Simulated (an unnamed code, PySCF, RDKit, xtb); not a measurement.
# C7H6ClN: ranking a sample of isomers, part 2 of 2

Which of a sample of isomers of C7H6ClN is the most stable in the gas at 298.15 K, and what are its properties? The sample is small against all isomers, and the most stable one of this formula need not be in it.

xtb, the unnamed code and PySCF; isolated molecules. The steps go on from the part before.

**11. c310a at CCSD(T)/def2-SVP**

input.yaml

```yaml
crystal:
  periodic: [false, false, false]
  atoms:
    - symbol: C
      position_ang: [-0.354273, -2.480985, 0.275407]
    - symbol: C
      position_ang: [0.778557, -1.910771, -0.147605]
    - symbol: C
      position_ang: [1.026149, -0.463129, -0.121333]
    - symbol: C
      position_ang: [2.243923, 0.056876, -0.584510]
    - symbol: C
      position_ang: [2.461125, 1.429035, -0.552342]
    - symbol: C
      position_ang: [1.446409, 2.240153, -0.054713]
    - symbol: C
      position_ang: [0.260069, 1.643060, 0.388395]
    - symbol: Cl
      position_ang: [1.632781, 3.954376, 0.021085]
    - symbol: N
      position_ang: [0.062861, 0.338051, 0.353852]
    - symbol: H
      position_ang: [-1.163428, -1.860691, 0.669679]
    - symbol: H
      position_ang: [-0.494475, -3.563321, 0.237104]
    - symbol: H
      position_ang: [1.591906, -2.527539, -0.543352]
    - symbol: H
      position_ang: [3.015344, -0.614691, -0.967765]
    - symbol: H
      position_ang: [3.396243, 1.868503, -0.904451]
    - symbol: H
      position_ang: [-0.546539, 2.271477, 0.782496]
basis:
  gaussian:
    orbitals: def2-SVP
correlation:
  method: ccsd_t
  frozen_orbitals: {"N": 1, H: 0, Cl: 5, C: 1}
```

On the command line:

```sh
$ dft run input.yaml --threads 4 --pin off --max-ram 7830MiB --events-out events.jsonl --progress --plain --runs-dir runs
```

Standard output, cut to the lines that bear on the results:

```text
Warning: RAYON_NUM_THREADS=4 ignored (pool sized by the plan → 4); use --threads N
Functional definition: HF
  name "HF"
[...]
1632 factors; integrals over basis functions are off by at most 1.7e-3 eV
[...]
mean field -21282.23750158 eV, -782.1078025643 hartree, gradient 2.1e-6 eV, S^2 0.000000; 0 other end points of the search recorded, 0 dependent functions left out; unrestricted orbitals would lower it
[...]
13 core orbitals not correlated: weight in the atoms' cores, before any rotation towards them, 1.000 or more for the frozen orbitals, at most 0.000 for the correlated occupied ones
reference -21282.23750158 eV, -782.1078025643 hartree; 23, 23 occupied and 124, 124 virtual orbitals, 1632 factors
second order -32.65133791 eV of doubles, -0.00000000 eV of singles
cycle   1  -32.91186474 eV  change   -2.6e-1 eV  update   1.4e-1
[...]
cycle  10  -34.09449338 eV  change    2.4e-5 eV  update   2.5e-5
perturbative correction -1.47372641 eV, -0.0541584467 hartree
Total energy: -21317.80572137 eV, -783.4149105328 hartree
```

It took 51 s on 4 threads of Arm Neoverse V2, shared host; peak memory 1.7 GiB.

For c203a, c310a, c493a the log finds that unrestricted Hartree-Fock orbitals lie lower, a sign to watch the closed-shell reference there.

**12. Free energies and the winner**

Energies in kcal/mol from c203a; G adds the thermal terms to the CCSD(T)/def2-SVP + MP2/def2-TZVPP - MP2/def2-SVP energy. The columns left of the relaxed level are at the tight-binding geometries.

| label | SMILES | spin | GFN2-xTB | HF/STO-3G | r2SCAN-D4/def2-SVP | PBE0-D3(BJ)/def2-SVP | HF/def2-SVP | MP2/def2-SVP | CCSD(T)/def2-SVP + MP2/def2-TZVPP - MP2/def2-SVP | G | share at equilibrium | T1 |
| --- | --- | --- | --- | --- | --- | --- | --- | --- | --- | --- | --- | --- |
| c203a | N=Cc1ccc(Cl)cc1 | singlet | 0.0 | 0.0 | 0.0 | 0.0 | 0.0 | 0.0 | 0.0 | 0.0 | 100.0 % | 0.011 |
| c310a | C=Cc1ccc(Cl)cn1 | singlet | -2.3 | 2.5 | 4.3 | 4.6 | 3.8 | 5.3 | 6.0 | 5.5 | < 0.1 % | 0.012 |
| c493a | C[C@@H]1C=CC(Cl)=C1C#N | singlet | 14.8 | -2.0 | 20.5 | 20.1 | 17.0 | 10.8 | 14.4 | 13.5 | < 0.1 % | 0.012 |

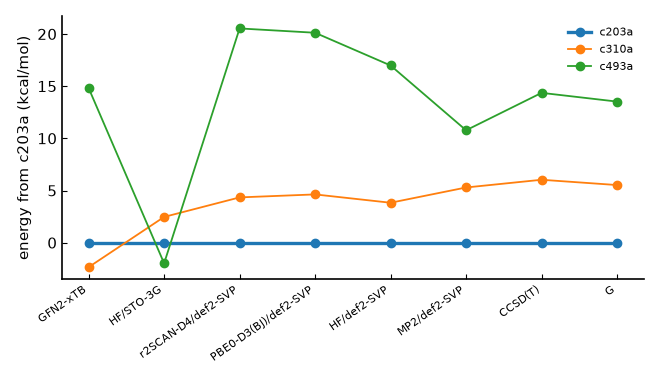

The finalists at each level, measured from c203a.

Lowest found: c203a, `N=Cc1ccc(Cl)cc1`, a singlet. Bond lengths: C1–C2 1.479 Å, C2–C3 1.400 Å, C3–C4 1.391 Å, C4–C5 1.394 Å, C5–C6 1.397 Å, C2–C7 1.402 Å, C6–C7 1.388 Å, C5–Cl8 1.729 Å, C1–N9 1.269 Å, N9–H10 1.026 Å, C1–H11 1.104 Å, C3–H12 1.094 Å, C4–H13 1.091 Å, C6–H14 1.091 Å, C7–H15 1.093 Å. Some angles: C1–C2–C3 119.0°, C1–C2–C7 122.6°, C3–C2–C7 118.4°, C2–C1–N9 129.1°, C2–C3–C4 121.3°, C3–C4–C5 119.1°, C4–C5–C6 120.8°, C4–C5–Cl8 119.7°, C6–C5–Cl8 119.5°, C5–C6–C7 119.3°.

```xyz
15

C     0.2388   -2.0945   -2.6652
C    -0.0422   -1.1588   -1.5548
C    -0.6132    0.0861   -1.8449
C    -0.8985    1.0023   -0.8382
C    -0.6072    0.6689    0.4834
C    -0.0366   -0.5662    0.8005
C     0.2408   -1.4679   -0.2174
Cl   -0.9548    1.7956    1.7473
N     0.7372   -3.2609   -2.6223
H     0.9533   -3.5359   -1.6573
H    -0.0312   -1.7030   -3.6618
H    -0.8390    0.3411   -2.8840
H    -1.3439    1.9716   -1.0669
H     0.1842   -0.8071    1.8415
H     0.6880   -2.4323    0.0391
```

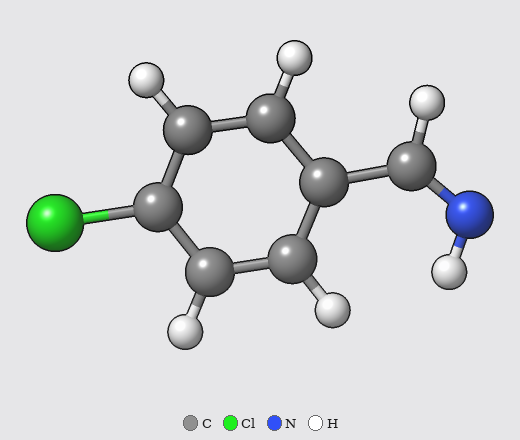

The lowest structure found, seen from a chosen angle (carbon grey, chlorine green, nitrogen blue, hydrogen white).

**13. Density, orbitals and dipole (PBE0/def2-SVPD)**

input.yaml

```yaml
crystal:
  periodic: [false, false, false]
  atoms:
    - symbol: C
      position_ang: [0.238790, -2.094473, -2.665182]
    - symbol: C
      position_ang: [-0.042152, -1.158799, -1.554767]
    - symbol: C
      position_ang: [-0.613246, 0.086137, -1.844903]
    - symbol: C
      position_ang: [-0.898523, 1.002305, -0.838248]
    - symbol: C
      position_ang: [-0.607219, 0.668923, 0.483412]
    - symbol: C
      position_ang: [-0.036565, -0.566182, 0.800523]
    - symbol: C
      position_ang: [0.240814, -1.467944, -0.217362]
    - symbol: Cl
      position_ang: [-0.954834, 1.795613, 1.747325]
    - symbol: "N"
      position_ang: [0.737160, -3.260902, -2.622319]
    - symbol: H
      position_ang: [0.953348, -3.535885, -1.657301]
    - symbol: H
      position_ang: [-0.031181, -1.703050, -3.661838]
    - symbol: H
      position_ang: [-0.838972, 0.341143, -2.884047]
    - symbol: H
      position_ang: [-1.343920, 1.971640, -1.066867]
    - symbol: H
      position_ang: [0.184194, -0.807054, 1.841499]
    - symbol: H
      position_ang: [0.687966, -2.432255, 0.039146]
basis:
  gaussian:
    orbitals: def2-SVPD
hamiltonian:
  xc: {name: PBE0}
output:
  forces: true
  orbitals: {seedname: orbitals}
```

On the command line:

```sh
$ dft run input.yaml --threads 4 --pin off --max-ram 7830MiB --events-out events.jsonl --progress --plain --runs-dir runs
```

Standard output, cut to the lines that bear on the results:

```text
Warning: RAYON_NUM_THREADS=4 ignored (pool sized by the plan → 4); use --threads N
[... 2 set-up lines as earlier in the session ...]
[...]
2028 factors; their error is unknown
[...]
mean field -21344.67466820 eV, -784.4023261164 hartree, gradient 4.9e-5 eV, S^2 0.000000; 0 other end points of the search recorded, 0 dependent functions left out
[...]
reference -21344.67471201 eV, -784.4023277263 hartree; 36, 36 occupied and 199, 199 virtual orbitals, 2028 factors
[...]
Atom 10 at    -0.031181    -1.703050    -3.661838 Å, force     0.021382    -0.037460     0.054188 eV/Å
Atom 11 at    -0.838972     0.341143    -2.884047 Å, force     0.007418    -0.007329     0.038624 eV/Å
Atom 12 at    -1.343920     1.971640    -1.066867 Å, force     0.017151    -0.043216    -0.016436 eV/Å
Atom 13 at     0.184194    -0.807054     1.841499 Å, force     0.000118    -0.013293    -0.048658 eV/Å
Atom 14 at     0.687966    -2.432255     0.039146 Å, force    -0.019939     0.045508    -0.000655 eV/Å
Dipole moment:    -0.082693     0.234499     0.158360 e Å
```

Wall time 7.2 s (4 threads of Arm Neoverse V2, shared host); peak memory 0.91 GiB.

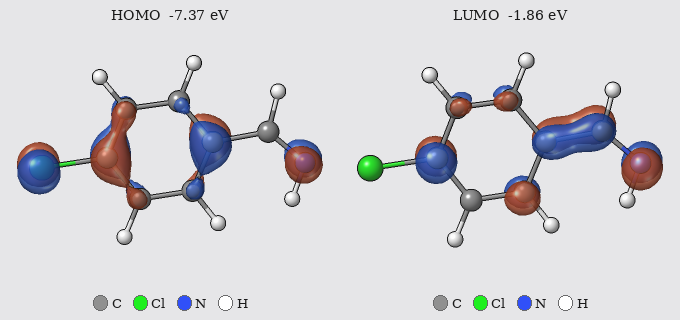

Frontier orbitals of this run, surfaces at ±0.2 Å^-3/2.

**14. Electronic excitations (TD-PBE0/def2-SVPD)**

An in-house driver calls PySCF's response routines at TD-PBE0/def2-SVPD; it has no typed input.

Standard output:

```text
coarse grid: 14008 points
cycle   1  E = -784.2648900762  dE =  1.426e+00  |g| = 4.220e-01  |ddm| = 1.214e+01
cycle   2  E = -784.2068071821  dE =  5.808e-02  |g| = 6.674e-01  |ddm| = 5.010e+00
cycle   3  E = -784.3098025990  dE = -1.030e-01  |g| = 1.033e-01  |ddm| = 3.005e+00
cycle   4  E = -784.3122693603  dE = -2.467e-03  |g| = 3.752e-02  |ddm| = 3.900e-01
cycle   5  E = -784.3125760570  dE = -3.067e-04  |g| = 1.483e-02  |ddm| = 1.538e-01
cycle   6  E = -784.3126328400  dE = -5.678e-05  |g| = 4.417e-03  |ddm| = 6.968e-02
cycle   7  E = -784.3126376145  dE = -4.775e-06  |g| = 1.350e-03  |ddm| = 1.989e-02
final grid: 133432 points
cycle   8  E = -784.4023563893  dE = -3.263e-05  |g| = 7.412e-03  |ddm| = 2.603e-01
cycle   9  E = -784.4023468537  dE =  9.536e-06  |g| = 9.674e-03  |ddm| = 7.495e-02
cycle  10  E = -784.4023704699  dE = -2.362e-05  |g| = 1.996e-03  |ddm| = 4.059e-02
cycle  11  E = -784.4023714968  dE = -1.027e-06  |g| = 4.092e-04  |ddm| = 6.813e-03
cycle  12  E = -784.4023715416  dE = -4.485e-08  |g| = 9.675e-05  |ddm| = 1.690e-03
cycle  13  E = -784.4023715436  dE = -1.955e-09  |g| = 4.409e-05  |ddm| = 4.826e-04
cycle  14  E = -784.4023715440  dE = -4.093e-10  |g| = 1.725e-05  |ddm| = 2.193e-04
converged SCF energy = -784.4023715440

Static polarisability (au): isotropic 106.664, principal 58.657 101.434 159.900

Singlet excitations
state   eV       nm        f      main configurations
  1   4.4863    276.4   0.00197   H-1->L 0.96
  2   4.8900    253.5   0.11011   H->L+1 0.35, H->L 0.32, H-2->L 0.30
  3   5.0447    245.8   0.28030   H->L 0.63, H-2->L 0.21, H->L+1 0.13
  4   5.8533    211.8   0.00002   H-1->L+1 0.99
  5   6.0282    205.7   0.21584   H->L+1 0.48, H-2->L 0.45
  6   6.3233    196.1   0.00003   H-3->L 0.96
  7   6.4320    192.8   0.00014   H->L+2 0.94
  8   6.6701    185.9   0.46881   H-2->L+1 0.80

Triplet excitations (Tamm-Dancoff, eV): 3.3360 3.8061 4.3381
```

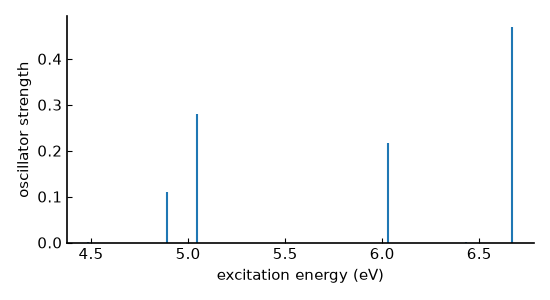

Vertical excitations as sticks.

The roots found:

```csv
excited state,energy (eV),strength
1,4.486,0.0020
2,4.890,0.1101
3,5.045,0.2803
4,5.853,0.0000
5,6.028,0.2158
6,6.323,0.0000
7,6.432,0.0001
8,6.670,0.4688
```

**15. NMR shieldings (GIAO PBE0/pcSseg-1)**

An in-house driver calls PySCF's response routines at GIAO PBE0/pcSseg-1; it has no typed input.

Standard output:

```text
coarse grid: 14008 points
cycle   1  E = -784.5947249182  dE =  1.513e+00  |g| = 4.407e-01  |ddm| = 4.040e+00
cycle   2  E = -784.5375691698  dE =  5.716e-02  |g| = 6.829e-01  |ddm| = 1.388e+00
cycle   3  E = -784.6420841033  dE = -1.045e-01  |g| = 1.092e-01  |ddm| = 8.535e-01
cycle   4  E = -784.6447686016  dE = -2.684e-03  |g| = 3.868e-02  |ddm| = 1.515e-01
cycle   5  E = -784.6450751796  dE = -3.066e-04  |g| = 1.594e-02  |ddm| = 6.295e-02
cycle   6  E = -784.6451381661  dE = -6.299e-05  |g| = 4.515e-03  |ddm| = 2.103e-02
cycle   7  E = -784.6451427740  dE = -4.608e-06  |g| = 1.726e-03  |ddm| = 6.329e-03
final grid: 133432 points
cycle   8  E = -784.6955457443  dE = -3.509e-05  |g| = 8.221e-03  |ddm| = 5.045e-02
cycle   9  E = -784.6955348502  dE =  1.089e-05  |g| = 1.052e-02  |ddm| = 2.265e-02
cycle  10  E = -784.6955616926  dE = -2.684e-05  |g| = 2.299e-03  |ddm| = 1.330e-02
cycle  11  E = -784.6955629750  dE = -1.282e-06  |g| = 5.497e-04  |ddm| = 2.789e-03
cycle  12  E = -784.6955630502  dE = -7.516e-08  |g| = 1.121e-04  |ddm| = 7.452e-04
cycle  13  E = -784.6955630526  dE = -2.396e-09  |g| = 5.305e-05  |ddm| = 1.710e-04
cycle  14  E = -784.6955630532  dE = -5.966e-10  |g| = 1.583e-05  |ddm| = 7.105e-05
converged SCF energy = -784.6955630532

GIAO shielding tensors (ppm)
atom      isotropic    diamagn.    paramagn.     s11        s22        s33       span
  0 C       12.811     244.458    -231.647    -99.622     30.190    107.864    207.486
  1 C       49.276     262.128    -212.853    -43.916     20.322    171.421    215.336
  2 C       47.044     252.491    -205.447    -49.940     27.733    163.339    213.279
  3 C       48.800     250.182    -201.382    -50.516     41.273    155.644    206.161
  4 C       35.203     256.436    -221.233    -64.357     46.878    123.089    187.446
  5 C       49.483     250.363    -200.880    -48.964     41.485    155.928    204.892
  6 C       56.655     254.507    -197.852    -49.174     35.291    183.849    233.023
  7 Cl     696.002    1146.926    -450.924    521.799    586.090    980.117    458.318
  8 N      -74.258     325.134    -399.392   -388.180    -98.904    264.312    652.492
  9 H       20.278      36.590     -16.313     11.821     21.522     27.489     15.668
 10 H       23.123      26.161      -3.038     20.181     22.340     26.848      6.667
 11 H       23.958      31.763      -7.805     20.760     24.123     26.991      6.231
 12 H       23.744      30.369      -6.625     19.586     23.181     28.466      8.879
 13 H       23.720      30.879      -7.159     19.231     23.350     28.578      9.346
 14 H       23.616      33.686     -10.071     19.368     23.862     27.616      8.247
```

Isotropic shieldings, averaged over atoms that the bond graph makes equivalent (absolute, not shifts):

```
   atoms  shielding (ppm)
      C1             12.8
      C2             49.3
  C3, C7             51.8
  C4, C6             49.1
      C5             35.2
     Cl8            696.0
      N9            -74.3
     H10            20.28
     H11            23.12
H12, H15            23.79
H13, H14            23.73
```

**16. The cation at the same geometry (PBE0/def2-SVPD)**

input.yaml

```yaml
crystal:
  periodic: [false, false, false]
  atoms:
    - {symbol: C, position_ang: [0.238790, -2.094473, -2.665182]}
    - {symbol: C, position_ang: [-0.042152, -1.158799, -1.554767]}
    - {symbol: C, position_ang: [-0.613246, 0.086137, -1.844903]}
    - {symbol: C, position_ang: [-0.898523, 1.002305, -0.838248]}
    - {symbol: C, position_ang: [-0.607219, 0.668923, 0.483412]}
    - {symbol: C, position_ang: [-0.036565, -0.566182, 0.800523]}
    - {symbol: C, position_ang: [0.240814, -1.467944, -0.217362]}
    - {symbol: Cl, position_ang: [-0.954834, 1.795613, 1.747325]}
    - {symbol: "N", position_ang: [0.737160, -3.260902, -2.622319]}
    - {symbol: H, position_ang: [0.953348, -3.535885, -1.657301]}
    - {symbol: H, position_ang: [-0.031181, -1.703050, -3.661838]}
    - {symbol: H, position_ang: [-0.838972, 0.341143, -2.884047]}
    - {symbol: H, position_ang: [-1.343920, 1.971640, -1.066867]}
    - {symbol: H, position_ang: [0.184194, -0.807054, 1.841499]}
    - {symbol: H, position_ang: [0.687966, -2.432255, 0.039146]}
basis:
  gaussian: {orbitals: def2-SVPD}
total_charge: 1
hamiltonian: {xc: pbe0}
magnetization: {spin_polarized: true, initial_magnetization: 1}
```

On the command line:

```sh
$ dft run input.yaml --threads 4 --pin off --max-ram 7830MiB --events-out events.jsonl --progress --plain --runs-dir runs
```

Standard output, cut to the lines that bear on the results:

```text
Warning: RAYON_NUM_THREADS=4 ignored (pool sized by the plan → 4); use --threads N
[... 2 set-up lines as earlier in the session ...]
[...]
2028 factors; their error is unknown
[...]
mean field -21335.61069583 eV, -784.0692312754 hartree, gradient 1.1e-5 eV, S^2 0.776064; 5 other end points of the search recorded, 0 dependent functions left out
reference -21335.61074258 eV, -784.0692329934 hartree; 36, 35 occupied and 199, 200 virtual orbitals, 2028 factors
Total energy: -21335.61074258 eV, -784.0692329934 hartree
```

Run time: 34 s. Hardware: 4 threads of Arm Neoverse V2, shared host; peak memory 1.6 GiB.

Difference from the parent: 9.06 eV.

**17. The anion at the same geometry (PBE0/def2-SVPD)**

input.yaml

```yaml
crystal:
  periodic: [false, false, false]
  atoms:
    - symbol: C
      position_ang: [0.238790, -2.094473, -2.665182]
    - symbol: C
      position_ang: [-0.042152, -1.158799, -1.554767]
    - symbol: C
      position_ang: [-0.613246, 0.086137, -1.844903]
    - symbol: C
      position_ang: [-0.898523, 1.002305, -0.838248]
    - symbol: C
      position_ang: [-0.607219, 0.668923, 0.483412]
    - symbol: C
      position_ang: [-0.036565, -0.566182, 0.800523]
    - symbol: C
      position_ang: [0.240814, -1.467944, -0.217362]
    - symbol: Cl
      position_ang: [-0.954834, 1.795613, 1.747325]
    - symbol: N
      position_ang: [0.737160, -3.260902, -2.622319]
    - symbol: H
      position_ang: [0.953348, -3.535885, -1.657301]
    - symbol: H
      position_ang: [-0.031181, -1.703050, -3.661838]
    - symbol: H
      position_ang: [-0.838972, 0.341143, -2.884047]
    - symbol: H
      position_ang: [-1.343920, 1.971640, -1.066867]
    - symbol: H
      position_ang: [0.184194, -0.807054, 1.841499]
    - symbol: H
      position_ang: [0.687966, -2.432255, 0.039146]
basis:
  gaussian: {orbitals: def2-SVPD}
total_charge: -1
magnetization: {spin_polarized: true, initial_magnetization: 1}
hamiltonian: {xc: pbe0}
scf: {lower_state_search: "off"}
```

On the command line:

```sh
$ dft run input.yaml --threads 4 --pin off --max-ram 7830MiB --events-out events.jsonl --progress --plain --runs-dir runs
```

Standard output, cut to the lines that bear on the results:

```text
Warning: RAYON_NUM_THREADS=4 ignored (pool sized by the plan → 4); use --threads N
[... 2 set-up lines as earlier in the session ...]
[...]
2028 factors; their error is unknown
[...]
mean field -21344.90370483 eV, -784.4107430570 hartree, gradient 4.8e-6 eV, S^2 0.763718; 0 other end points of the search recorded, 0 dependent functions left out
reference -21344.90374755 eV, -784.4107446269 hartree; 37, 36 occupied and 198, 199 virtual orbitals, 2028 factors
Total energy: -21344.90374755 eV, -784.4107446269 hartree
Checks for a lower state left out: stability, starts, cluster_reference, orbital_swaps, neighbouring_geometries, increment
```

It took 8.1 s on 4 threads of Arm Neoverse V2, shared host; peak memory 0.99 GiB.

Parent less the species with the added electron: 0.23 eV.

**18. The triplet at the same geometry (PBE0/def2-SVPD)**

input.yaml

```yaml
crystal:
  periodic: [false, false, false]
  atoms:
    - {symbol: C, position_ang: [0.238790, -2.094473, -2.665182]}
    - {symbol: C, position_ang: [-0.042152, -1.158799, -1.554767]}
    - {symbol: C, position_ang: [-0.613246, 0.086137, -1.844903]}
    - {symbol: C, position_ang: [-0.898523, 1.002305, -0.838248]}
    - {symbol: C, position_ang: [-0.607219, 0.668923, 0.483412]}
    - {symbol: C, position_ang: [-0.036565, -0.566182, 0.800523]}
    - {symbol: C, position_ang: [0.240814, -1.467944, -0.217362]}
    - {symbol: Cl, position_ang: [-0.954834, 1.795613, 1.747325]}
    - {symbol: "N", position_ang: [0.737160, -3.260902, -2.622319]}
    - {symbol: H, position_ang: [0.953348, -3.535885, -1.657301]}
    - {symbol: H, position_ang: [-0.031181, -1.703050, -3.661838]}
    - {symbol: H, position_ang: [-0.838972, 0.341143, -2.884047]}
    - {symbol: H, position_ang: [-1.343920, 1.971640, -1.066867]}
    - {symbol: H, position_ang: [0.184194, -0.807054, 1.841499]}
    - {symbol: H, position_ang: [0.687966, -2.432255, 0.039146]}
basis:
  gaussian: {orbitals: def2-SVPD}
magnetization: {spin_polarized: true, initial_magnetization: 2}
hamiltonian: {xc: pbe0}
```

On the command line:

```sh
$ dft run input.yaml --threads 4 --pin off --max-ram 7830MiB --events-out events.jsonl --progress --plain --runs-dir runs
```

Standard output, cut to the lines that bear on the results:

```text
Warning: RAYON_NUM_THREADS=4 ignored (pool sized by the plan → 4); use --threads N
[... 2 set-up lines as earlier in the session ...]
[...]
2028 factors; their error is unknown
[...]
mean field -21341.23352557 eV, -784.2758664570 hartree, gradient 1.8e-5 eV, S^2 2.029208; 6 other end points of the search recorded, 0 dependent functions left out
reference -21341.23356924 eV, -784.2758680619 hartree; 37, 35 occupied and 198, 200 virtual orbitals, 2028 factors
Total energy: -21341.23356924 eV, -784.2758680619 hartree
```

Wall time 32 s (4 threads of Arm Neoverse V2, shared host); peak memory 1.6 GiB.

It lies 3.44 eV above the singlet.

**19. Summary of results**

What follows sums up all 2 parts.

| quantity | value |
| --- | --- |
| lowest structure found | N=Cc1ccc(Cl)cc1, singlet |
| next finalist | C=Cc1ccc(Cl)cn1, singlet, 5.5 kcal/mol higher in G |
| share at equilibrium, among the finalists | 100.0 % |
| funnel | 28 starts, 28 minima at GFN2-xTB, 6 screening runs, 3 relaxed, 3 ranked |
| dipole moment (PBE0/def2-SVPD) | 1.42 D |
| HOMO energy (PBE0/def2-SVPD) | -7.37 eV |
| LUMO energy (PBE0/def2-SVPD) | -1.86 eV |
| HOMO–LUMO gap (PBE0/def2-SVPD) | 5.51 eV |
| lowest excitation (TD-PBE0/def2-SVPD) | 4.49 eV (f = 0.002) |
| strongest of the states computed, same level | 6.67 eV (f = 0.469) |
| lowest triplet excitation, same level, Tamm-Dancoff | 3.34 eV |
| vertical ionisation energy | 9.06 eV |
| vertical electron affinity | 0.23 eV |
| vertical triplet less singlet | +3.44 eV |

**Reading.** `N=Cc1ccc(Cl)cc1` comes out lowest. The margin of 5.5 kcal/mol over the next finalist is beyond the usual error of the last level; it says nothing of structures that weren't ranked. r2SCAN-D4/def2-SVP, PBE0-D3(BJ)/def2-SVP, HF/def2-SVP and MP2/def2-SVP already put its bonding pattern lowest among the structures in one piece; GFN2-xTB favours the singlet C=Cc1ccc(Cl)cn1; HF/STO-3G favours the singlet C[C@@H]1C=CC(Cl)=C1C#N. Lowest found is not proven lowest: the search is finite, and each finalist counts with one conformer. Only 14 drawn patterns were tried, so whole families of isomers are missing, and the result ranks this sample alone. The lowest isomer need not be the one that is made and kept in a bottle, which depends on barriers.
